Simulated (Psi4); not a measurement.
**Energy and gradient calculation, with input and output: P$_{4}$**

System: P$_{4}$.
Method: wB97X-D/def2-TZVP, RKS (Psi4 1.11).

The geometry comes from this level: PBE0-D4/def2-TZVP.

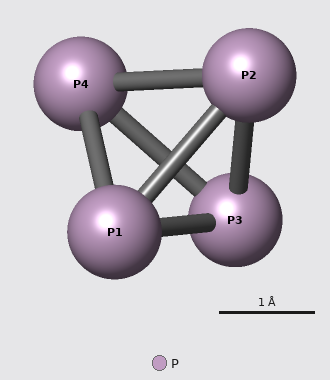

**Figure 1.** The input geometry (ball-and-stick view, seen at a tilt; atoms are numbered from 1 in the order of the input). Bond lengths as drawn: P–P 2.18 Å.

## Summary

| quantity | value |
| --- | --- |
| outcome | converged |
| total energy | −1365.478097 hartree |
| dispersion energy | −0.000131 hartree |
| basis functions | 148 |
| largest force | 0.408 eV/Å |
| HOMO | −9.34 eV |
| LUMO | 0.96 eV |
| dipole moment | 0.00 D |
| hardware | 1 thread of AMD EPYC (Zen 3), 24 GiB of memory available, shared host |
| wall time | 14 s |
| peak memory | 0.78 GiB |

## Input (run.py)
```python
import psi4

psi4.set_memory(1600000000)
psi4.set_num_threads(1)
psi4.set_output_file('psi4.out', False)

mol = psi4.geometry("""
P     -0.724800    -0.100000     1.119400
P      1.294900     0.109800     0.315700
P     -0.185000    -1.091700    -0.749800
P     -0.385100     1.081900    -0.685200
symmetry c1
""")

psi4.set_options(dict(basis='def2-TZVP', reference='rks', scf_type='df', diis_max_vecs=4))

energy_value = psi4.gradient("WB97X-D")
print('gradient / Eh bohr^-1')
print(energy_value.np.round(6))
```

Launched with:
```bash
python run.py
```

## Output
```
Psi4 1.11 release

gradient() will perform analytic gradient computation.

   => Loading Basis Set <=

    Name: DEF2-TZVP
    Role: ORBITAL
    Keyword: BASIS

   => WB97X-D: Empirical Dispersion <=

    Chai and Head-Gordon Dispersion Correction

        s6 =       1.000000

         ---------------------------------------------------------
                                   SCF
                              RKS Reference
                        1 Threads,   1525 MiB Core
         ---------------------------------------------------------

  ==> Geometry <==

    Molecular point group: c1
    Full point group: C1

    Geometry (in Angstrom), charge = 0, multiplicity = 1:

       Center              X                  Y                   Z               Mass
    ------------   -----------------  -----------------  -----------------  -----------------
         P           -0.724800000000    -0.100000000000     1.119375000000    30.973761998420
         P            1.294900000000     0.109800000000     0.315675000000    30.973761998420
         P           -0.185000000000    -1.091700000000    -0.749825000000    30.973761998420
         P           -0.385100000000     1.081900000000    -0.685225000000    30.973761998420

  Running in c1 symmetry.

  Rotational constants: A =      0.11413  B =      0.11412  C =      0.11412 [cm^-1]
  Rotational constants: A =   3421.49232  B =   3421.34429  C =   3421.28712 [MHz]
  Nuclear repulsion =  327.132424195368571

  Charge       = 0
  Multiplicity = 1
  Electrons    = 60
  Nalpha       = 30
  Nbeta        = 30

  ==> Algorithm <==

  SCF Algorithm Type is DF.
  DIIS enabled.
  MOM disabled.
  Fractional occupation disabled.
  Guess Type is SAD.
  Energy threshold   = 1.00e-08
  Density threshold  = 1.00e-08
  Integral threshold = 1.00e-12

  ==> Primary Basis <==

  Basis Set: DEF2-TZVP
    Blend: DEF2-TZVP
    Number of shells: 52
    Number of basis functions: 148
    Number of Cartesian functions: 168
    Spherical Harmonics?: true
    Max angular momentum: 3

  ==> DFT Potential <==

   => LibXC <=

    Version 7.1.2

   => Composite Functional: WB97X-D <=

    wB97X-D Hyb-GGA Exchange-Correlation Functional

    Deriv               =              1
    GGA                 =           TRUE
    Meta                =          FALSE

    Exchange Hybrid     =           TRUE
    MP2 Hybrid          =          FALSE

   => Exchange-Correlation Functionals <=

    1.0000   wB97X-D range-separated functional

   => Exact (HF) Exchange <=

    0.7780            HF,LR [omega = 0.2000]
    0.2220               HF

   => LibXC Density Thresholds  <==

    XC_HYB_GGA_XC_WB97X_D:  1.00E-14

   => Molecular Quadrature <=

    Radial Scheme          =       TREUTLER
    Pruning Scheme         =           NONE
    Nuclear Scheme         =       TREUTLER

    Blocking Scheme        =         OCTREE
    BS radius alpha        =              1
    Pruning alpha          =              1
    Radial Points          =             75
    Spherical Points       =            302
    Total Points           =          83980
    Total Blocks           =            696
    Max Points             =            256
    Max Functions          =            141
    Weights Tolerance      =       1.00E-15

   => Loading Basis Set <=

    Name: (DEF2-TZVP AUX)
    Role: JKFIT
    Keyword: DF_BASIS_SCF

  ==> Integral Setup <==

  DFHelper Memory: AOs need 0.253 GiB; user supplied 0.831 GiB.
  SCF_SUBTYPE=INCORE selected. In-core MEM_DF algorithm will be used.
  Using in-core AOs.

  ==> MemDFJK: Density-Fitted J/K Matrices <==

    J tasked:                   Yes
    K tasked:                   Yes
    wK tasked:                  Yes
    Omega:                2.000E-01
    Memory [MiB]:               851
    Algorithm:                 Core
    Schwarz Cutoff:           1E-12
    Mask sparsity (%):       1.6983
    Fitting Condition:        1E-10

   => Auxiliary Basis Set <=

  Basis Set: (DEF2-TZVP AUX)
    Blend: DEF2-UNIVERSAL-JKFIT
    Number of shells: 152
    Number of basis functions: 512
    Number of Cartesian functions: 620
    Spherical Harmonics?: true
    Max angular momentum: 4

  Cached 100.0% of DFT collocation blocks in 0.286 [GiB].

  Minimum eigenvalue in the overlap matrix is 1.8388569415E-03.
  Reciprocal condition number of the overlap matrix is 2.9559577646E-04.
    Using symmetric orthogonalization.

  ==> Pre-Iterations <==

  SCF Guess: Superposition of Atomic Densities via on-the-fly atomic UHF (no occupation information).

   -------------------------
    Irrep   Nso     Nmo
   -------------------------
     A        148     148
   -------------------------
    Total     148     148
   -------------------------

  ==> Iterations <==

                           Total Energy        Delta E     RMS |[F,P]|

   @DF-RKS iter SAD: -1365.48443286661950   -1.36548e+03   0.00000e+00
   @DF-RKS iter   1: -1365.43211346696648    5.23194e-02   3.60870e-03 DIIS/ADIIS
   @DF-RKS iter   2: -1365.46529393301284   -3.31805e-02   1.69253e-03 DIIS/ADIIS
   @DF-RKS iter   3: -1365.47715345769598   -1.18595e-02   2.86045e-04 DIIS/ADIIS
   @DF-RKS iter   4: -1365.47802631458876   -8.72857e-04   5.48270e-05 DIIS
   @DF-RKS iter   5: -1365.47809397994524   -6.76654e-05   1.20514e-05 DIIS
   @DF-RKS iter   6: -1365.47809713890047   -3.15896e-06   2.77108e-06 DIIS
   @DF-RKS iter   7: -1365.47809726715764   -1.28257e-07   8.89121e-07 DIIS
   @DF-RKS iter   8: -1365.47809727044478   -3.28714e-09   7.70333e-07 DIIS
   @DF-RKS iter   9: -1365.47809727846084   -8.01606e-09   1.35328e-07 DIIS
   @DF-RKS iter  10: -1365.47809727892013   -4.59295e-10   4.15083e-08 DIIS
   @DF-RKS iter  11: -1365.47809727901313   -9.29958e-11   1.59709e-08 DIIS
   @DF-RKS iter  12: -1365.47809727902177   -8.64020e-12   1.10828e-08 DIIS
   @DF-RKS iter  13: -1365.47809727902700   -5.22959e-12   2.34226e-09 DIIS
  Energy and wave function converged.

  ==> Post-Iterations <==

   Electrons on quadrature grid:
      Ntotal   =   60.0000178186 ; deviation = 1.782e-05

    Orbital Energies [Eh]
    ---------------------

    Doubly Occupied:

       1A    -77.247516     2A    -77.247481     3A    -77.247469
       4A    -77.247458     5A     -6.691628     6A     -6.691483
       7A     -6.691457     8A     -6.691446     9A     -4.837506
      10A     -4.836996    11A     -4.836968    12A     -4.836959
      13A     -4.836505    14A     -4.836504    15A     -4.836403
      16A     -4.836401    17A     -4.836397    18A     -4.836291
      19A     -4.836285    20A     -4.836274    21A     -0.916130
      22A     -0.635161    23A     -0.635149    24A     -0.635146
      25A     -0.436201    26A     -0.373526    27A     -0.373517
      28A     -0.373509    29A     -0.343235    30A     -0.343224

    Virtual:

      31A      0.035389    32A      0.035397    33A      0.035403
      34A      0.047834    35A      0.047853    36A      0.047869
      37A      0.160392    38A      0.223334    39A      0.223339
      40A      0.223400    41A      0.247571    42A      0.247575
      43A      0.247586    44A      0.261828    45A      0.261834
      46A      0.269175    47A      0.320309    48A      0.320317
      49A      0.320319    50A      0.386338    51A      0.386343
      52A      0.386344    53A      0.422556    54A      0.422562
      55A      0.504475    56A      0.504487    57A      0.504510
      58A      0.551936    59A      0.551963    60A      0.551965
      61A      0.582486    62A      0.582488    63A      0.582503
      64A      0.614277    65A      0.614288    66A      0.717377
      67A      0.812842    68A      0.812871    69A      0.812910
      70A      0.813296    71A      0.813318    72A      0.813323
      73A      1.082890    74A      1.149134    75A      1.149159
      76A      1.149184    77A      1.225287    78A      1.225343
      79A      1.284272    80A      1.329335    81A      1.329376
      82A      1.329393    83A      1.338177    84A      1.338199
      85A      1.338224    86A      1.382704    87A      1.382735
      88A      1.382773    89A      1.386029    90A      1.386118
      91A      1.386146    92A      1.394589    93A      1.394597
      94A      1.397893    95A      1.397931    96A      1.397951
      97A      1.441130    98A      1.441142    99A      1.441174
     100A      1.522322   101A      1.522325   102A      1.524821
     103A      1.524842   104A      1.524845   105A      1.529383
     106A      1.608453   107A      1.608513   108A      1.608538
     109A      1.727196   110A      1.740955   111A      1.740999
     112A      1.741094   113A      1.865486   114A      1.865567
     115A      1.865578   116A      1.895714   117A      1.895749
     118A      2.082326   119A      2.082343   120A      2.082347
     121A      2.185884   122A      2.215532   123A      2.215553
     124A      2.215580   125A      2.293341   126A      2.293408
     127A      2.481002   128A      2.481250   129A      2.481439
     130A      2.679375   131A      2.679397   132A      2.679412
     133A      7.420914   134A      7.420943   135A      7.420959
     136A      7.445495   137A      7.445518   138A      7.583734
     139A      7.583754   140A      7.583760   141A      7.771212
     142A      7.877608   143A      7.877627   144A      7.877659
     145A     13.806935   146A     13.862517   147A     13.862661
     148A     13.862746

    Final Occupation by Irrep:
              A
    DOCC [    30 ]
    NA   [    30 ]
    NB   [    30 ]

  @DF-RKS Final Energy: -1365.47809727902700

   => Energetics <=

    Nuclear Repulsion Energy =            327.1324241953685714
    One-Electron Energy =               -2540.8179478380507135
    Two-Electron Energy =                 916.0511193119041309
    DFT Exchange-Correlation Energy =     -67.8435620376311590
    Empirical Dispersion Energy =          -0.0001309106176187
    VV10 Nonlocal Energy =                  0.0000000000000000
    Total Energy =                      -1365.4780972790269971

Computation Completed

Properties will be evaluated at   0.000000,   0.000000,   0.000000 [a0]

Properties computed using the SCF density matrix

 Multipole Moments:

 ------------------------------------------------------------------------------------
     Multipole            Electronic (a.u.)      Nuclear  (a.u.)        Total (a.u.)
 ------------------------------------------------------------------------------------

 L = 1.  Multiply by 2.5417464519 to convert [e a0] to [Debye]
 Dipole X            :          0.0000409           -0.0000000            0.0000409
 Dipole Y            :          0.0000815           -0.0000000            0.0000815
 Dipole Z            :          0.0000731            0.0000000            0.0000731
 Magnitude           :                                                    0.0001169

 ------------------------------------------------------------------------------------

	total time  =          9 seconds =       0.15 minutes

         ------------------------------------------------------------
                                   SCF GRAD
         ------------------------------------------------------------

  ==> Geometry <==

    Molecular point group: c1
    Full point group: C1

    Geometry (in Angstrom), charge = 0, multiplicity = 1:

       Center              X                  Y                   Z               Mass
    ------------   -----------------  -----------------  -----------------  -----------------
         P           -0.724800000000    -0.100000000000     1.119375000000    30.973761998420
         P            1.294900000000     0.109800000000     0.315675000000    30.973761998420
         P           -0.185000000000    -1.091700000000    -0.749825000000    30.973761998420
         P           -0.385100000000     1.081900000000    -0.685225000000    30.973761998420

  Nuclear repulsion =  327.132424195368571

  ==> Basis Set <==

  Basis Set: DEF2-TZVP
    Blend: DEF2-TZVP
    Number of shells: 52
    Number of basis functions: 148
    Number of Cartesian functions: 168
    Spherical Harmonics?: true
    Max angular momentum: 3

  ==> DFJKGrad: Density-Fitted SCF Gradients <==

    Gradient:                    1
    J tasked:                  Yes
    K tasked:                  Yes
    wK tasked:                 Yes
    Omega:               2.000E-01
    Integrals threads:           1
    Memory [MiB]:             1144
    Schwarz Cutoff:          1E-12
    Fitting Condition:       1E-10

   => Auxiliary Basis Set <=

  Basis Set: (DEF2-TZVP AUX)
    Blend: DEF2-UNIVERSAL-JKFIT
    Number of shells: 152
    Number of basis functions: 512
    Number of Cartesian functions: 620
    Spherical Harmonics?: true
    Max angular momentum: 4

  ==> DFT Potential <==

   => LibXC <=

    Version 7.1.2

   => Composite Functional: WB97X-D <=

    wB97X-D Hyb-GGA Exchange-Correlation Functional

    Deriv               =              1
    GGA                 =           TRUE
    Meta                =          FALSE

    Exchange Hybrid     =           TRUE
    MP2 Hybrid          =          FALSE

   => Exchange-Correlation Functionals <=

    1.0000   wB97X-D range-separated functional

   => Exact (HF) Exchange <=

    0.7780            HF,LR [omega = 0.2000]
    0.2220               HF

   => LibXC Density Thresholds  <==

    XC_HYB_GGA_XC_WB97X_D:  1.00E-14

   => Molecular Quadrature <=

    Radial Scheme          =       TREUTLER
    Pruning Scheme         =           NONE
    Nuclear Scheme         =       TREUTLER

    Blocking Scheme        =         OCTREE
    BS radius alpha        =              1
    Pruning alpha          =              1
    Radial Points          =             75
    Spherical Points       =            302
    Total Points           =          83980
    Total Blocks           =            696
    Max Points             =            256
    Max Functions          =            141
    Weights Tolerance      =       1.00E-15

  -Total Gradient:
     Atom            X                  Y                   Z
    ------   -----------------  -----------------  -----------------
       1       -0.004286136772    -0.000567459210     0.006575884820
       2        0.007671540385     0.000670642329     0.001918854245
       3       -0.001143917434    -0.006487312138    -0.004414355003
       4       -0.002302321158     0.006428027431    -0.004021471188

	total time  =          3 seconds =       0.05 minutes
```

## Standard output
```
gradient / Eh bohr^-1
[[-0.004286 -0.000567  0.006576]
 [ 0.007672  0.000671  0.001919]
 [-0.001144 -0.006487 -0.004414]
 [-0.002302  0.006428 -0.004021]]
```

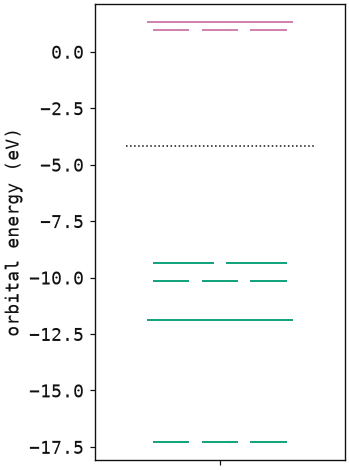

**Figure 2.** Orbital energies near the frontier; the dotted line parts filled from empty levels, and levels within 0.02 eV of each other stand side by side. Highest filled −9.34 eV, lowest empty 0.96 eV, 10.30 eV apart.
